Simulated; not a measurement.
## GaSbCO: single-point calculation

- system: GaSbCO (slab, 4 atoms in the cell)
- method: DFT PBE+D3(BJ), scalar-relativistic, plane waves, PAW, PAW set soft_1, no spin polarisation

Figures and captions count atoms from 1; the log counts them from 0 in places.

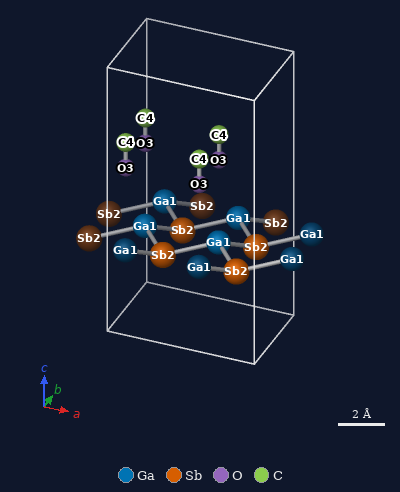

Fig. 1: The input geometry (ball-and-stick view of the 2 × 2 repeat of the cell, with the vacuum cut short, seen slightly off an axis; neighbours outside the cell are drawn fainter; atoms are numbered from 1 in the order of the input).

### Key numbers

```json
{"quantity": "outcome", "value": "converged"}
{"quantity": "electrons treated", "value": "38"}
{"quantity": "free energy", "value": "−11084.1335 eV"}
{"quantity": "work function, top face", "value": "4.44 eV"}
{"quantity": "work function, bottom face", "value": "4.67 eV"}
{"quantity": "Fermi energy", "value": "−1.605 eV"}
{"quantity": "gap on the k-point mesh", "value": "0.94 eV"}
{"quantity": "work function (upper face)", "value": "4.44 eV"}
{"quantity": "largest force (length of the vector)", "value": "1.515 eV/Å"}
{"quantity": "hardware", "value": "1 thread of Arm Neoverse V1, 24 GiB of memory available, shared host"}
{"quantity": "wall time", "value": "13 s"}
{"quantity": "peak memory", "value": "0.46 GiB"}
```

### Input
```yaml
crystal:
  lattice:
    - [4.3491655207, 0.0, 0.0]
    - [-2.1745827604, 3.7664878262, 0.0]
    - [0.0, 0.0, 19.6551453226]
  atoms:
    - { symbol: Ga, position: [0.3333333333, 0.6666666667, 0.2393849165] }
    - { symbol: Sb, position: [0.6666666667, 0.3333333333, 0.2035090524] }
    - { symbol: O, position: [1.2222222222, 1.1111111111, 0.4021921585] }
    - { symbol: C, position: [1.2222222222, 1.1111111111, 0.4607010111] }
basis:
  ecutwfc: 420
kpoints:
  mp_grid: { grid: [6, 6, 1] }
hamiltonian:
  xc: pbe
  pseudopotentials: { kind: paw, paw: { folder: soft_1 } }
  dispersion: d3bj
scf:
  occupations: { method: gaussian, width: 0.05 }
output:
  forces: true
  eigenvalues: true
efield:
  axis: 3
  dipole_correction: true
  ramp_width: 0.04
```

Launch command:
```bash
dft run input.yaml --threads 1 --pin off --max-ram 3072MiB --backend cpu --events-out ev --progress --plain --runs-dir out
```

### The program's output
```
Engine: dft, aarch64-unknown-linux-gnu
Pseudopotentials: kind: paw
Pseudopotential: Ga, paw, valence charge 13, recommended cutoff 420 eV (normal), [file]
Pseudopotential: Sb, paw, valence charge 15, recommended cutoff 420 eV (normal), [file]
Pseudopotential: O, paw, valence charge 6, recommended cutoff 420 eV (normal), [file]
Pseudopotential: C, paw, valence charge 4, recommended cutoff 420 eV (normal), [file]
Functional definition: PBE
  parameter kappa = 0.804
  parameter beta = 0.06672455060314922
  exchange = pbe_x(kappa = kappa, mu = beta*pi^2/3)
  correlation = pbe_c(beta = beta)
Crystal: 4 atoms, lattice volume = 321.972 Å³
Basis set: ecut = 420 eV, 6311 PW (Γ), exchange–correlation on 60×60×270 points (8 copies of the dense FFT grid, shifted against one another)
Bands: 23, of which v1, the nominal top of the filled ones, is band 19 counted from 1 (18 counted from 0)
Symmetry: 2 space group operations
Space group: Cm (ITA 8), of the structure as read, at distance tolerance 6.9e-5 Å
k-points: 13 of 36 (time reversal used)
Non-local potential: Ga, projectors of the file, l = 0: 2, l = 1: 2, l = 2: 3, l = 3: 1
Non-local potential: Sb, projectors of the file, l = 0: 2, l = 1: 2, l = 2: 2, l = 3: 1
Non-local potential: O, projectors of the file, l = 0: 2, l = 1: 2, l = 2: 1
Non-local potential: C, projectors of the file, l = 0: 2, l = 1: 2, l = 2: 1
PAW form: soft (Blöchl's): semilocal exchange-correlation on the pseudo side does not see the compensation charge
PAW one-centre angular grid: Ga, 590 points (default); XC on 64 Gauss nodes
PAW one-centre angular grid: Sb, 590 points (default); XC on 64 Gauss nodes
PAW one-centre angular grid: O, 110 points (default); XC on 64 Gauss nodes
PAW one-centre angular grid: C, 110 points (default); XC on 64 Gauss nodes
Initial wavefunctions: pseudopotential atomic-orbital guess
Functional: x = pbe(κ = 0.804, μ = 0.2195149727645171), c = pbe(β = 0.06672455060314922)
SCF iter   1: F=—  HF=-11084.970639 eV  |F-HF|=—  |Δ(HF+E_count)|=         —  Δρ=3.51e-2  dr2=2.97e0  ethr=3.10e-3  p=0.000 e·Å  D=3.39e-6 V/Å  ΔV_dip=-0.00 eV  dr2_dipole=4.00e-2  V_vac-E_F(+/−)=5.45/5.45 eV  ⟨swp⟩=8.4  Hψ=1697  notcnv=0
efield: sawtooth ramp at fractional position 0.8121 (placed from the atoms, in the widest stretch of the axis that holds none; the zero of the levels goes with the place), width 0.0400; the density the first Hamiltonian is built on has a dipole p = 0.000 e·Å; the dipole correction subtracts the counter field D = 3.39e-6 V/Å, which shifts the + side's vacuum level by -0.00 eV against the − side's; the planar-averaged density in the ramp window peaks in size at 3.3e-6 e/Å³
preconditioner: auto → Resta (q_TF=auto, 1.911 Å⁻¹)  ε∞=1.8  [insulator: Δε(μ)=0.905 eV  Ē_g=11.459 eV  σ=0.050 eV  W_gap=1.00  n_scr=40 (ndim 8)  ℏωp=10.6 eV  f_vac=0.601  D(μ)=0.00/eV (n_scr^D=0)  ε∞_Penn≈1.8  vacuum switching on, ρ_ref=9.5e-3 e/Å³]
SCF iter   2: F=—  HF=-11084.378905 eV  |F-HF|=—  |Δ(HF+E_count)|=   5.92e-1  Δρ=2.12e-2  dr2=1.15e0  ethr=3.10e-3  p=0.117 e·Å  D=6.57e-2 V/Å  ΔV_dip=-1.29 eV  dr2_dipole=7.05e-2  V_vac-E_F(+/−)=4.00/5.29 eV  ⟨swp⟩=3.0  Hψ=687  notcnv=0
SCF iter   3: F=—  HF=-11084.217911 eV  |F-HF|=—  |Δ(HF+E_count)|=   1.61e-1  Δρ=1.17e-2  dr2=4.13e-1  ethr=3.02e-3  p=-0.016 e·Å  D=-8.71e-3 V/Å  ΔV_dip=0.17 eV  dr2_dipole=1.33e-2  V_vac-E_F(+/−)=5.08/4.91 eV  ⟨swp⟩=2.2  Hψ=640  notcnv=0
SCF iter   4: F=—  HF=-11084.138080 eV  |F-HF|=—  |Δ(HF+E_count)|=   7.98e-2  Δρ=3.01e-3  dr2=2.89e-2  ethr=1.09e-3  p=0.004 e·Å  D=2.18e-3 V/Å  ΔV_dip=-0.04 eV  dr2_dipole=2.61e-3  V_vac-E_F(+/−)=4.67/4.71 eV  ⟨swp⟩=2.0  Hψ=612  notcnv=0
SCF iter   5: F=—  HF=-11084.134143 eV  |F-HF|=—  |Δ(HF+E_count)|=   3.94e-3  Δρ=9.42e-4  dr2=6.05e-3  ethr=7.61e-5  p=0.027 e·Å  D=1.54e-2 V/Å  ΔV_dip=-0.30 eV  dr2_dipole=4.23e-4  V_vac-E_F(+/−)=4.44/4.74 eV  ⟨swp⟩=3.8  Hψ=566  notcnv=0
SCF iter   6: F=—  HF=-11084.133295 eV  |F-HF|=—  |Δ(HF+E_count)|=   8.48e-4  Δρ=2.41e-4  dr2=1.36e-4  ethr=1.59e-5  p=0.021 e·Å  D=1.20e-2 V/Å  ΔV_dip=-0.24 eV  dr2_dipole=2.66e-6  V_vac-E_F(+/−)=4.44/4.67 eV  ⟨swp⟩=1.5  Hψ=409  notcnv=0
SCF iter   7: F=—  HF=-11084.133375 eV  |F-HF|=—  |Δ(HF+E_count)|=   7.98e-5  Δρ=9.59e-5  dr2=2.08e-5  ethr=3.57e-7  p=0.021 e·Å  D=1.17e-2 V/Å  ΔV_dip=-0.23 eV  dr2_dipole=4.17e-9  V_vac-E_F(+/−)=4.44/4.67 eV  ⟨swp⟩=2.0  Hψ=468  notcnv=0
SCF iter   8: F=—  HF=-11084.133496 eV  |F-HF|=—  |Δ(HF+E_count)|=   1.22e-4  Δρ=2.47e-5  dr2=2.43e-6  ethr=5.48e-8  p=0.021 e·Å  D=1.16e-2 V/Å  ΔV_dip=-0.23 eV  dr2_dipole=1.26e-7  V_vac-E_F(+/−)=4.44/4.67 eV  ⟨swp⟩=2.0  Hψ=468  notcnv=0
SCF iter   9: F=—  HF=-11084.133497 eV  |F-HF|=—  |Δ(HF+E_count)|=   6.49e-7  Δρ=7.99e-6  dr2=1.60e-7  ethr=6.40e-9  p=0.021 e·Å  D=1.17e-2 V/Å  ΔV_dip=-0.23 eV  dr2_dipole=6.19e-9  V_vac-E_F(+/−)=4.44/4.67 eV  ⟨swp⟩=2.0  Hψ=466  notcnv=0
SCF iter  10: F=-11084.133497 eV  HF=-11084.133497 eV  |F-HF|=6.45e-9  |Δ(HF+E_count)|=   1.72e-7  Δρ=1.41e-6  dr2=5.08e-9  ethr=2.63e-10  p=0.021 e·Å  D=1.16e-2 V/Å  ΔV_dip=-0.23 eV  dr2_dipole=1.06e-11  V_vac-E_F(+/−)=4.44/4.67 eV  ⟨swp⟩=7.1  Hψ=1443  notcnv=0
SCF 1 converged in 10 iterations: F = -11084.133497 eV  dr2 = 5.08e-9
  greatest PAW one-centre occupation: 0.995 electrons in one spin orbital (limit 2), on the Sb atom at site 1 (counted from 0), in its partial waves of l = 2
```

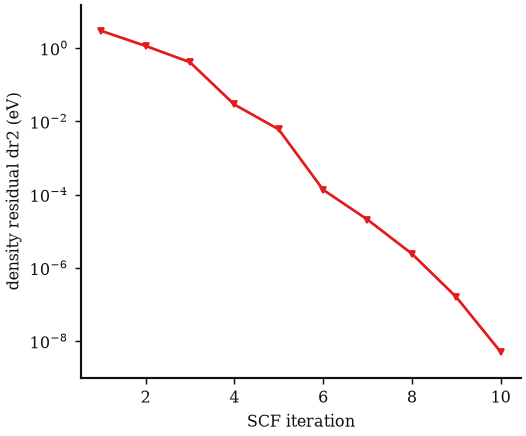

Fig. 2: Convergence of the self-consistent field: density residual dr2 against the SCF iteration. The residual falls at every step.

```
SCF converged after 10 iterations
Free energy (F): -11084.133497 eV
Harris-Foulkes:  -11084.133497 eV  (|F-HF|=6.45e-9)
Internal energy: -11084.133497 eV  (E = F + TS)
E sigma→0 (E₀):  -11084.133497 eV
Fermi energy:    -1.605230 eV
Dipole field:    D = 0.011638 V/Å  (p = 0.020708 e·Å, saw-weighted, corrected)
Work function:   Φ+ = 4.4401 eV   Φ− = 4.6689 eV
Levels:          The Fermi level and band energies are counted from a zero that moves with the ramp; work functions are not
--- Per-component energies (eV) ---
  E_band       = -642.770844
  E_kinetic    = 516.227969
  E_local      = -16992.531089  (includes V_loc(G=0)·N_el)
  E_nonlocal   = 374.083116
  E_hartree    = 8278.056496
  E_xc         = -274.231812
  E_vxc        = -286.768855  (∫ρ·V_xc dr)
  E_paw        = -6795.012808  (= ΣΔE_a)
  E_vpaw       = -810.398996  (= ΣTr[D̂ρ^β])
  E_aug_tail   = 0.000706  (compensation charges beyond the density's cutoff)
  E_efield     = 0.000121  (sawtooth field / dipole correction)
  E_vefield    = 0.503349  (∫n·V_field dr)
  E_ewald      = 3809.663596
  E_disp       = -0.389792  (pairwise vdW)
  E_smearing   = -0.000000  (= −TS)
  E_closure    = -0.000000  (closes the sum)
  Σ components = -11084.133497   (vs F -11084.133497, Δ=0.00e0)
--- Forces (eV/Å), atoms counted from 1 ---
  atom   1  Ga     0.00043993     0.00025399     0.00437373
  atom   2  Sb     0.01443670     0.00833504    -0.00077586
  atom   3  O     -0.02001348    -0.01155479     1.51103926
  atom   4  C      0.00513825     0.00296657    -1.51466116
  max |Σ_I F_I| component: 2.40e-5 eV/Å
--- Band table (eV; the first three rows and the last of 13) ---
  k-point 0: bands = ["-30.1101", "-30.1096", "-30.0729", "-30.0691", "-30.0685", "-26.7132", "-16.6365", "-16.5799", "-16.5798", "-16.5150", "-16.5149", "-12.0430", "-11.8025", "-9.2668", "-9.2581", "-6.9046", "-4.5802", "-2.0763", "-2.0761", "-1.1361", "0.4780", "0.4889", "0.9788"]
  k-point 1: bands = ["-30.1100", "-30.1089", "-30.0723", "-30.0693", "-30.0685", "-26.7115", "-16.6318", "-16.5838", "-16.5801", "-16.5174", "-16.5104", "-11.8838", "-11.7085", "-9.3138", "-9.2701", "-6.8432", "-5.0391", "-3.4052", "-2.5194", "0.1324", "0.2551", "0.4538", "1.0499"]
  k-point 2: bands = ["-30.1105", "-30.1069", "-30.0710", "-30.0699", "-30.0685", "-26.7080", "-16.6221", "-16.5922", "-16.5807", "-16.5226", "-16.5010", "-11.8205", "-11.0930", "-9.4057", "-9.2906", "-6.8007", "-6.7134", "-3.1599", "-3.1451", "-0.3295", "-0.1024", "0.3885", "0.6738"]
  k-point 12: bands = ["-30.1112", "-30.1054", "-30.0701", "-30.0698", "-30.0690", "-26.7063", "-16.6166", "-16.5970", "-16.5810", "-16.5251", "-16.4963", "-11.8101", "-10.5593", "-9.4402", "-9.3072", "-7.8007", "-6.6610", "-3.4117", "-2.6755", "-0.7983", "-0.2737", "0.2765", "0.3421"]
```

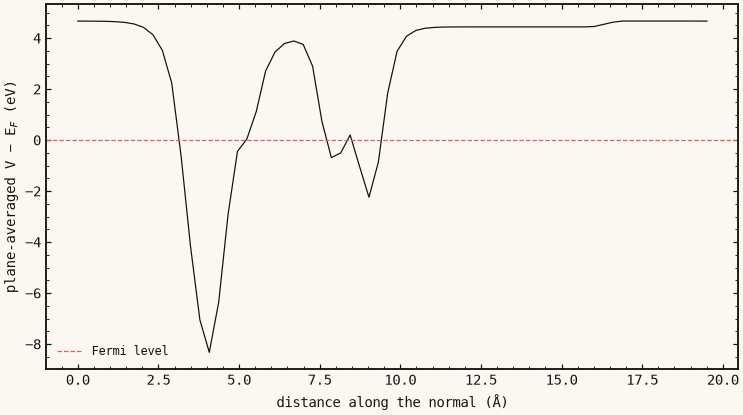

Fig. 3: Plane average of the electrostatic potential energy of an electron across the cell, from the Fermi level. The vacuum level lies 4.44 eV above the Fermi level on the upper side and 4.67 eV on the lower.

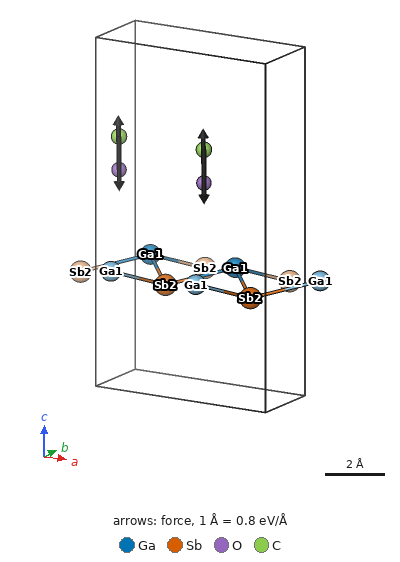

Fig. 4: Forces on the atoms as black arrows (ball-and-stick view of the 2 × 1 repeat of the cell, with the vacuum cut short, seen slightly off an axis; neighbours outside the cell are drawn fainter; atoms are numbered from 1 in the order of the input); the smallest are left out. The largest act on C4 (1.51 eV/Å); O3 (1.51 eV/Å). The geometry is not a stationary point of this energy.
